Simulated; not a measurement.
## Run report: Si2H5O6, geometry relaxation (part 1 of 2)

- system: Si2H5O6, multiplicity 2
- method: r2SCAN/def2-SVP, UKS

Figures and captions count atoms from 1; the log counts them from 0 in places.

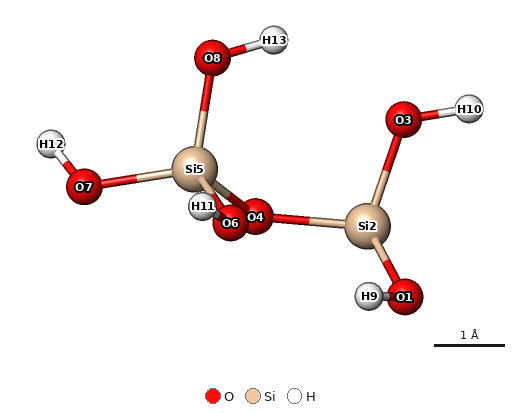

*The input geometry (ball-and-stick view, seen at a tilt; atoms are numbered from 1 in the order of the input).*

Bond lengths as drawn: H–O 0.96 Å and O–Si 1.62 to 1.64 Å.

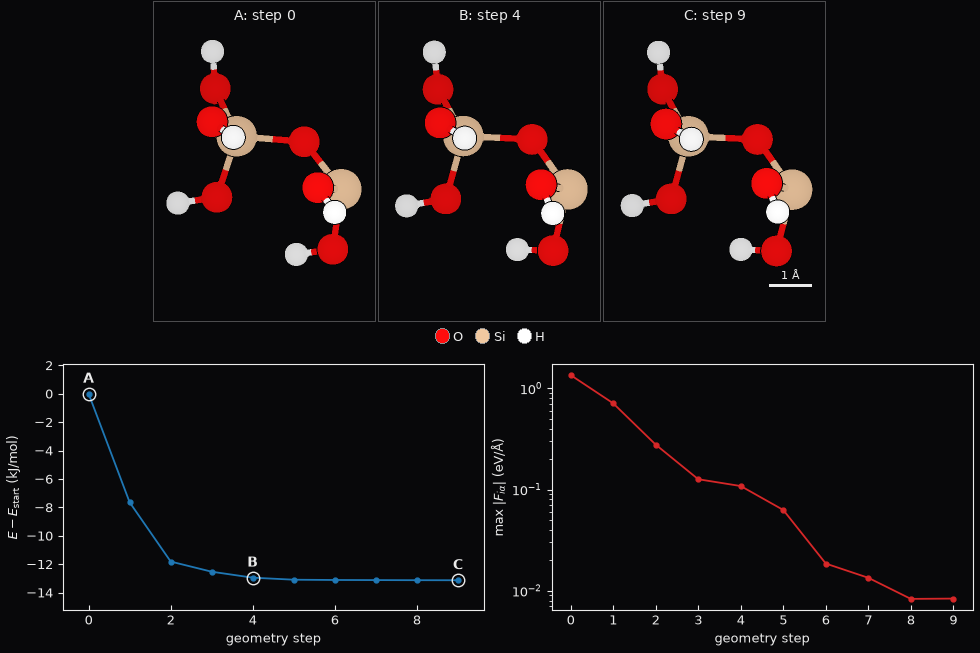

*Frames of the relaxation (ball-and-stick view, seen at a tilt) above the curves, on which the letters mark them (the first geometry is step 0 here and step 1 in the log).*

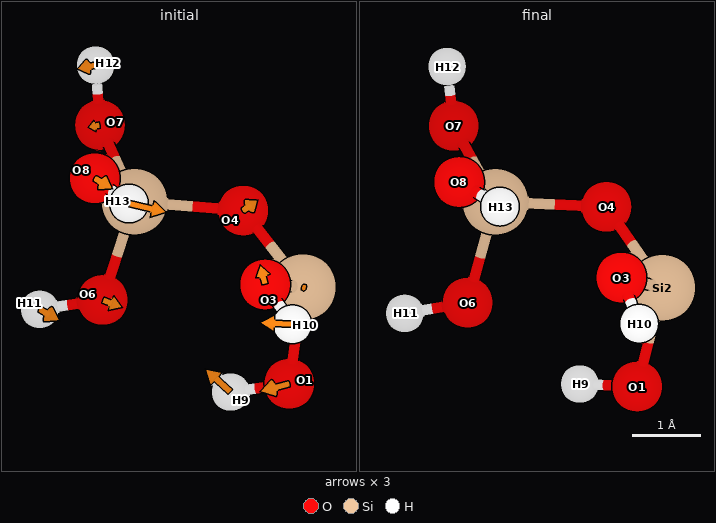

*Before (left) and after (right) the relaxation, at one scale (ball-and-stick view, seen at a tilt). The orange arrows give the displacements, magnified 3 times.*

The energy falls by 13.1 kJ/mol in 9 geometry steps. Largest force component: 1.4 eV/Å at the start, 0.0084 eV/Å at the end. The largest move after the best rigid fit is that of H13, 0.20 Å. By element the largest moves are H 0.20 Å, O 0.17 Å, Si 0.04 Å. Among the contacts that change: Si2–O3 1.640 → 1.690 Å, O1–Si2 1.630 → 1.656 Å, Si5–O6 1.640 → 1.665 Å, Si5–O7 1.622 → 1.639 Å. Among the angles that change: Si2–O4–Si5 128.2° → 122.4°, Si5–O8–H13 114.0° → 111.3°, O1–Si2–O3 113.7° → 111.6°. (Atoms are counted from 1 in the order of the input.)

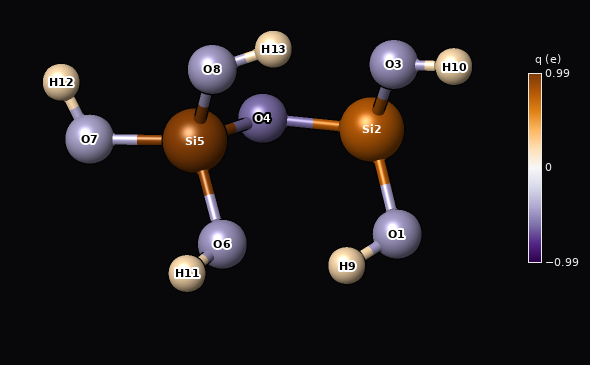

*Mulliken charges, as the colour of each atom (ball-and-stick view, seen at a tilt; atoms are numbered from 1 in the order of the input; Mulliken charges depend strongly on the basis).*

By element: O −0.60 to −0.40, Si +0.79 to +0.94 and H +0.21 to +0.22 e.

The input and output of the run follow.

The input
```yaml
crystal:
  periodic: [false, false, false]
  atoms:
    - {symbol: O, position_ang: [-1.128140, 0.998840, -1.724240]}
    - {symbol: Si, position_ang: [-0.854130, -0.483910, -1.106030]}
    - {symbol: O, position_ang: [-1.861390, -0.881060, 0.125650]}
    - {symbol: O, position_ang: [0.618750, -0.535010, -0.414950]}
    - {symbol: Si, position_ang: [1.132590, 0.243100, 0.919230]}
    - {symbol: O, position_ang: [0.783030, 1.812660, 0.597270]}
    - {symbol: O, position_ang: [2.730280, 0.115100, 1.165410]}
    - {symbol: O, position_ang: [0.368200, -0.341800, 2.234310]}
    - {symbol: H, position_ang: [-0.705570, 1.712520, -1.234420]}
    - {symbol: H, position_ang: [-2.798580, -0.930510, -0.066820]}
    - {symbol: H, position_ang: [1.023560, 2.464470, 1.256880]}
    - {symbol: H, position_ang: [3.031800, -0.654930, 1.649410]}
    - {symbol: H, position_ang: [-0.530270, -0.644320, 2.063930]}
basis:
  gaussian:
    orbitals: def2-SVP
magnetization:
  spin_polarized: true
  initial_magnetization: 1
hamiltonian:
  xc: {name: r2SCAN}
relax: {}
```

Command:
```bash
dft run run.yaml --threads 8 --pin off --max-ram 17400MiB --events-out events.jsonl --progress --plain --runs-dir runs
```

What the program printed
```
The last accepted step is kept in runs//last_step.txt (removed where the run ends without a failure and the disk answers)
Functional definition: r2SCAN
  name "r2SCAN"
  parameter k0 = 0.174
  parameter k1 = 0.065
  parameter a1 = 4.9479
  exchange = r2scan_x(k0 = k0, k1 = k1, a1 = a1)
  correlation = r2scan_c
1540 factors; their error is unknown
mean field evaluation 1: about -28083.1230 eV, gradient 8.0e1 eV
mean field evaluation 2: about -28047.8312 eV, gradient 1.3e2 eV
mean field evaluation 4: about -28104.5612 eV, gradient 6.0e0 eV
mean field evaluation 8: about -28104.6910 eV, gradient 1.6e-1 eV
mean field evaluation 16: about -28104.6060 eV, gradient 4.5e-4 eV
mean field -28104.60598581 eV, -1032.8252199922 hartree, gradient 3.6e-5 eV, S^2 0.751823; 0 other end points of the search recorded, 0 dependent functions left out
the calculation of the forces begins
reference -28104.60599900 eV, -1032.8252204769 hartree; 41, 40 occupied and 104, 105 virtual orbitals, 1540 factors
relax step   1: F+E_penalty+E_count = -28104.60598581 eV  Δ(F+E_penalty+E_count) = +0.000e0 eV  max|allowed force component| = 1.354e0 eV/Å  Δτ_max = 0.0000 Å  (33 SCF iters, accepted)
these checks for a lower state are left out or cut short: starts, cluster_reference, orbital_swaps, neighbouring_geometries, increment
1540 factors; their error is unknown
mean field -28104.68521055 eV, -1032.8281314477 hartree, gradient 1.6e-5 eV, S^2 0.751911; 0 other end points of the search recorded, 0 dependent functions left out
the calculation of the forces begins
reference -28104.68522371 eV, -1032.8281319314 hartree; 41, 40 occupied and 104, 105 virtual orbitals, 1540 factors
relax step   2: F+E_penalty+E_count = -28104.68521055 eV  Δ(F+E_penalty+E_count) = -7.922e-2 eV  max|allowed force component| = 7.128e-1 eV/Å  Δτ_max = 0.0503 Å  (34 SCF iters, accepted)
these checks for a lower state are left out or cut short: starts, cluster_reference, orbital_swaps, neighbouring_geometries, increment
1540 factors; their error is unknown
mean field evaluation 32: about -28104.7284 eV, gradient 1.5e-5 eV
mean field -28104.72839678 eV, -1032.8297185127 hartree, gradient 1.5e-5 eV, S^2 0.752047; 0 other end points of the search recorded, 0 dependent functions left out
the calculation of the forces begins
reference -28104.72840983 eV, -1032.8297189923 hartree; 41, 40 occupied and 104, 105 virtual orbitals, 1540 factors
relax step   3: F+E_penalty+E_count = -28104.72839678 eV  Δ(F+E_penalty+E_count) = -4.319e-2 eV  max|allowed force component| = 2.783e-1 eV/Å  Δτ_max = 0.0891 Å  (34 SCF iters, accepted)
these checks for a lower state are left out or cut short: starts, cluster_reference, orbital_swaps, neighbouring_geometries, increment
1540 factors; their error is unknown
mean field -28104.73581128 eV, -1032.8299909906 hartree, gradient 6.9e-6 eV, S^2 0.752038; 0 other end points of the search recorded, 0 dependent functions left out
the calculation of the forces begins
reference -28104.73582428 eV, -1032.8299914682 hartree; 41, 40 occupied and 104, 105 virtual orbitals, 1540 factors
relax step   4: F+E_penalty+E_count = -28104.73581128 eV  Δ(F+E_penalty+E_count) = -7.415e-3 eV  max|allowed force component| = 1.266e-1 eV/Å  Δτ_max = 0.0429 Å  (34 SCF iters, accepted)
these checks for a lower state are left out or cut short: starts, cluster_reference, orbital_swaps, neighbouring_geometries, increment
1540 factors; their error is unknown
mean field -28104.74014986 eV, -1032.8301504303 hartree, gradient 1.1e-5 eV, S^2 0.752013; 0 other end points of the search recorded, 0 dependent functions left out
the calculation of the forces begins
reference -28104.74016278 eV, -1032.8301509049 hartree; 41, 40 occupied and 104, 105 virtual orbitals, 1540 factors
relax step   5: F+E_penalty+E_count = -28104.74014986 eV  Δ(F+E_penalty+E_count) = -4.339e-3 eV  max|allowed force component| = 1.084e-1 eV/Å  Δτ_max = 0.0811 Å  (34 SCF iters, accepted)
these checks for a lower state are left out or cut short: starts, cluster_reference, orbital_swaps, neighbouring_geometries, increment
1540 factors; their error is unknown
mean field -28104.74163987 eV, -1032.8302051873 hartree, gradient 2.5e-5 eV, S^2 0.752009; 0 other end points of the search recorded, 0 dependent functions left out
the calculation of the forces begins
reference -28104.74165275 eV, -1032.8302056605 hartree; 41, 40 occupied and 104, 105 virtual orbitals, 1540 factors
relax step   6: F+E_penalty+E_count = -28104.74163987 eV  Δ(F+E_penalty+E_count) = -1.490e-3 eV  max|allowed force component| = 6.289e-2 eV/Å  Δτ_max = 0.0312 Å  (32 SCF iters, accepted)
these checks for a lower state are left out or cut short: starts, cluster_reference, orbital_swaps, neighbouring_geometries, increment
1540 factors; their error is unknown
mean field -28104.74183937 eV, -1032.8302125185 hartree, gradient 1.0e-5 eV, S^2 0.752009; 0 other end points of the search recorded, 0 dependent functions left out
the calculation of the forces begins
reference -28104.74185223 eV, -1032.8302129914 hartree; 41, 40 occupied and 104, 105 virtual orbitals, 1540 factors
relax step   7: F+E_penalty+E_count = -28104.74183937 eV  Δ(F+E_penalty+E_count) = -1.995e-4 eV  max|allowed force component| = 1.857e-2 eV/Å  Δτ_max = 0.0117 Å  (34 SCF iters, accepted)
these checks for a lower state are left out or cut short: starts, cluster_reference, orbital_swaps, neighbouring_geometries, increment
1540 factors; their error is unknown
mean field evaluation 64: about -28104.7419 eV, gradient 3.4e-4 eV
mean field -28104.74191389 eV, -1032.8302152573 hartree, gradient 1.5e-5 eV, S^2 0.752007; 0 other end points of the search recorded, 0 dependent functions left out
the calculation of the forces begins
reference -28104.74192676 eV, -1032.8302157302 hartree; 41, 40 occupied and 104, 105 virtual orbitals, 1540 factors
relax step   8: F+E_penalty+E_count = -28104.74191389 eV  Δ(F+E_penalty+E_count) = -7.453e-5 eV  max|allowed force component| = 1.343e-2 eV/Å  Δτ_max = 0.0081 Å  (28 SCF iters, accepted)
these checks for a lower state are left out or cut short: starts, cluster_reference, orbital_swaps, neighbouring_geometries, increment
1540 factors; their error is unknown
mean field -28104.74198998 eV, -1032.8302180536 hartree, gradient 2.6e-5 eV, S^2 0.752007; 0 other end points of the search recorded, 0 dependent functions left out
the calculation of the forces begins
reference -28104.74200285 eV, -1032.8302185264 hartree; 41, 40 occupied and 104, 105 virtual orbitals, 1540 factors
relax step   9: F+E_penalty+E_count = -28104.74198998 eV  Δ(F+E_penalty+E_count) = -7.609e-5 eV  max|allowed force component| = 8.311e-3 eV/Å  Δτ_max = 0.0162 Å  (34 SCF iters, accepted)
these checks for a lower state are left out or cut short: starts, cluster_reference, orbital_swaps, neighbouring_geometries, increment
1540 factors; their error is unknown
mean field -28104.74202560 eV, -1032.8302193625 hartree, gradient 2.6e-5 eV, S^2 0.752008; 0 other end points of the search recorded, 0 dependent functions left out
the calculation of the forces begins
reference -28104.74203847 eV, -1032.8302198353 hartree; 41, 40 occupied and 104, 105 virtual orbitals, 1540 factors
```

Timing: the run behind this (13 atoms in its input) took 13 s on 8 threads of AMD EPYC 9R45 (Zen 5). The host was shared, and the program was a development build.
